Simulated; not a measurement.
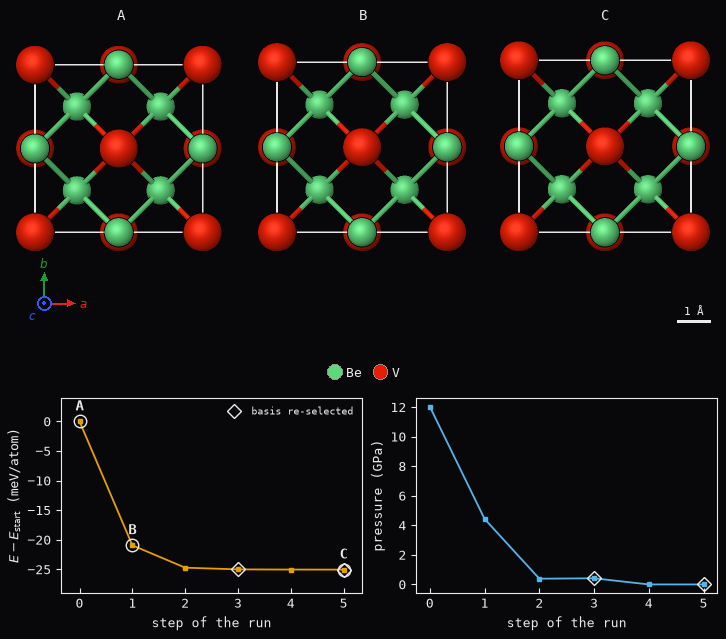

Frames of a relaxation of solid Be3V (a generated structure, set up in Fm-3m) (coarse preliminary run), marked on the history of the run. Style: ball-and-stick. Shown: the conventional cell (4 times the calculation's cell), along the c axis. Lengths and directions refer to the drawn axes.

The calculation used an electronic-structure code, DFT PBE, scalar-relativistic, plane waves, PAW. (plane-wave cutoff 420 eV; k-point mesh 6 × 6 × 6; occupations gaussian; smearing width 0.1 eV; collinear spin; cell and atoms relaxed; force threshold 0.04 eV/Å; at most 70 steps)

What happens along the run?

No atom moves by more than 0.005 Å relative to the cell. Cell: a = b = c 5.193 → 5.329 Å (+2.6 %). Volume +8.1 %. Near-neighbour distances that change, for instance: Be–V 2.248 → 2.308 Å, Be–Be 2.248 → 2.308 Å. The space group stays Fm-3m (No. 225). The energy falls by 25.0 meV per atom in 3 accepted moves (5 points after the start). All forces vanish by symmetry, so only the cell relaxes. Pressure: 12.04 GPa at the start and 0.00 GPa at the end. The SCF was repeated twice at an unchanged geometry on a basis and grid sized afresh for the cell, which shifted the energy by 0.3 meV per atom at most. Cost: 7.1 s on 1 thread of AMD EPYC 7B13 (Zen 3) (shared host), peak memory 0.34 GiB. Energy changes below include the shifts from bases selected anew. From step 0 to 1: volume +4.8 %, energy −20.9 meV per atom. From step 1 to 5: volume +3.2 %, energy −4.1 meV per atom.

```tsv
step	E − E(0), meV/atom	pressure, GPa	volume, Å³/atom	note
0	0.00	12.04	8.751	
1	-20.92	4.44	9.167	
2	-24.70	0.39	9.429	
3	-24.99	0.42	9.429	same geometry, new basis
4	-25.02	0.00	9.458	
5	-25.03	0.00	9.458	same geometry, new basis
```
